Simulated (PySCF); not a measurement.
# CH5Al (SMILES [CH3][AlH2]): what the fields show

Input

```
{"job": {"kind": "uv", "xc": "CAM-B3LYP", "basis": "def2-SVPD", "nstates": 8, "ntriplets": 3}, "charge": 0, "multiplicity": 1}
C     -0.915461    -0.014656     0.017375
Al     1.068156     0.027572    -0.026025
H     -1.372213     0.568646    -0.792283
H     -1.336474     0.385007     0.948557
H     -1.299397    -1.038765    -0.079760
H      1.910598     1.325820    -0.121833
H      1.948124    -1.248719     0.026892
```

Launched as:

```sh
OMP_NUM_THREADS=1 python probes_run.py task.json out
```

Geometry: GFN2-xTB.

Method: CAM-B3LYP/def2-SVPD, SCF density, gas phase (PySCF 2.14.0).

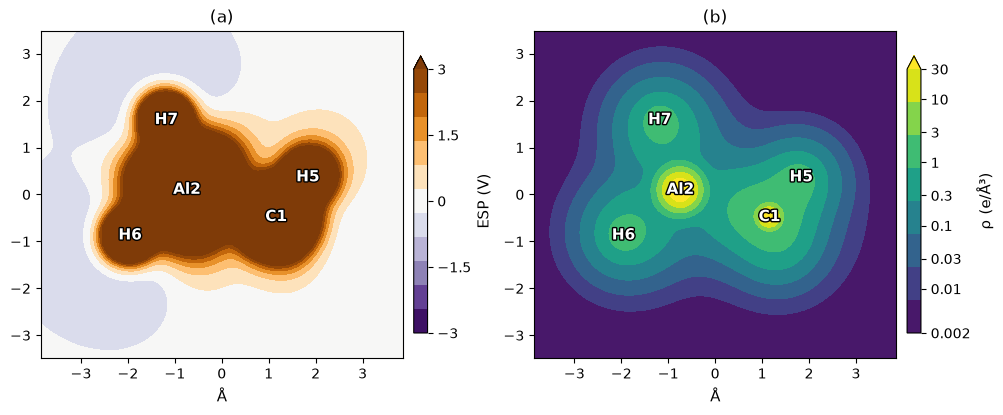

Figure 1. (a) electrostatic potential; (b) total electron density on the plane of atoms C1, Al2 and H7.

> Interpret the plot.

The plane passes through C, Al and H nuclei.
C–Al (1.98 Å): ρ is about 0.7 e/Å³ halfway.
C–H (1.10 Å): ρ at the midpoint is about 1.9 e/Å³.
Al–H (1.55 Å): the density is about 0.57 e/Å³ at the midpoint.
In this plane, outside the dense part of the molecule, the potential is most negative (−0.6 V) near H6.

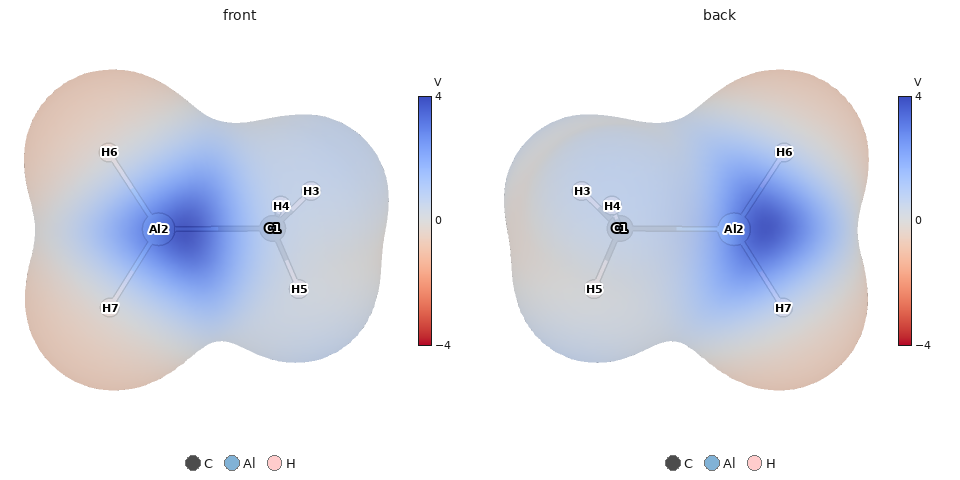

Figure 2. The electrostatic potential painted on the density surface at 0.002 e/bohr³, seen from the front and from behind; the colour scale runs from red (negative) to blue (positive).

> Which sites attract a positive test charge, and which a negative one?

A positive charge is drawn to the negative regions and a negative charge to the positive ones. The most negative region (about −0.6 V) lies over H6 and H7, the most positive (about +3.8 V) over Al2.

> How polar is the molecule by this calculation?

Its dipole moment is 0.83 D.

Timing: the TDDFT CAM-B3LYP/def2-SVPD run behind this (7 atoms in its input) took 6.4 s (wall time) on one thread of Arm Neoverse N1, with a peak memory of 0.34 GiB. The host was shared, so the time is rough.
